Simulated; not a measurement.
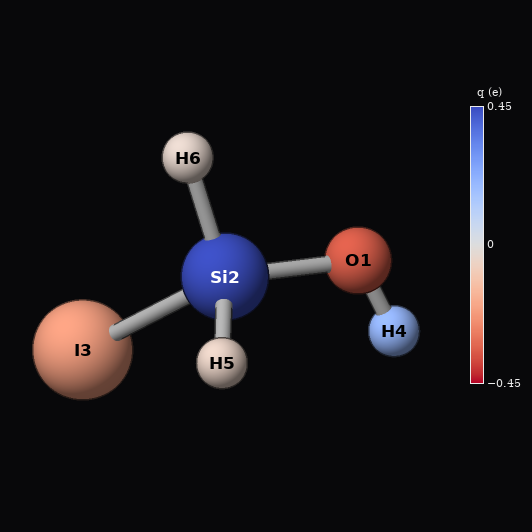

Atoms are coloured by their Mulliken charges. Computed geometry: PBE-D4/def2-SVP optimisation. No frequency run is at hand to confirm it as a minimum. Method: RKS PBE-D4/def2-SVP, core potentials on I.

List the Mulliken charges.

```json
{"atom": "O1", "value (e)": "−0.34"}
{"atom": "Si2", "value (e)": "0.44"}
{"atom": "I3", "value (e)": "−0.21"}
{"atom": "H4", "value (e)": "0.20"}
{"atom": "H5", "value (e)": "−0.05"}
{"atom": "H6", "value (e)": "−0.04"}
```

Mulliken values depend strongly on the basis set and can even reverse the polarity of a bond.

Cost: the run behind this (6 atoms in its input) took 22 s of wall time on 2 threads of AMD EPYC. The host was shared, and the program was a development build.
